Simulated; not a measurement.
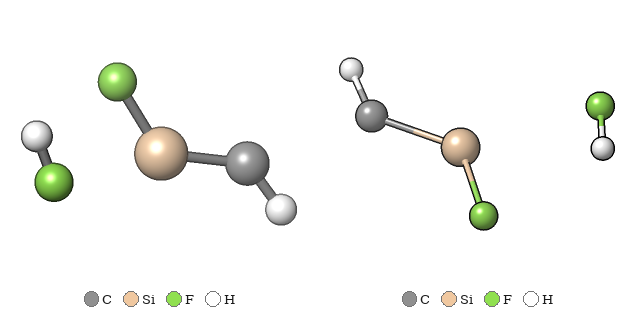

Both panels show the same species.

Computed geometry: PBE0-D4/def2-TZVP optimisation. No frequency run is at hand to confirm it as a minimum.

Describe the molecule.

The species is CH2F2Si. Judged by distances it falls into 2 fragments: CHFSi, HF. This geometry has C1 symmetry. Coordination: 1 C bent; 1 Si bent.

The PBE0-D4/def2-TZVP run behind this (6 atoms in its input) took 29 s on 2 threads of Arm Neoverse V2. The host was shared, and the program was a development build.
